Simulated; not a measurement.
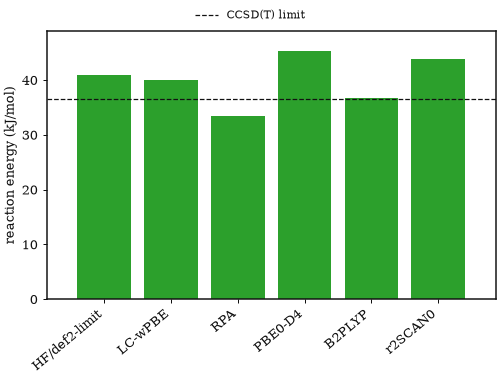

Electronic reaction energy of SnSi₂H₈ ([SiH3][SnH2][SiH3]) + C₂H₇AlO (CC[O][AlH2]) → CH₇AlOSi ([AlH2][O]C[SiH3]) + CH₈SiSn ([CH3][SnH2][SiH3]) (SMILES in brackets) at several levels (functionals in def2-TZVPP unless a basis is named), isolated molecules at PBE0-D4 triple-zeta geometries, minima by their frequencies, no zero-point or thermal terms. The line is frozen-core CCSD(T) at the basis limit (MP2 extrapolated from triple and quadruple zeta, plus CCSD(T) less MP2 in a smaller set). RPA and B2PLYP hold a correlation term that converges slowly with the basis, so part of the distance to the limit is basis error. No dispersion term is added to LC-wPBE, B2PLYP and r2SCAN0. Core potentials past Kr.

What range do the values span, the line included?

From 33.4 kJ/mol (RPA) to 45.3 kJ/mol (PBE0-D4).

Give the values.

```csv
level,kJ/mol,less CCSD(T) limit
HF/def2-limit,41.0,4.4
LC-wPBE,40.0,3.5
RPA,33.4,−3.1
PBE0-D4,45.3,8.7
B2PLYP,36.7,0.1
r2SCAN0,43.9,7.3
CCSD(T) limit,36.6,0.0
```

Caveats: outer-core shells are correlated without core-valence functions, which makes the correlated values less sure; spin-orbit coupling is left out, and with Sn it can shift these values; one conformer of each flexible molecule.
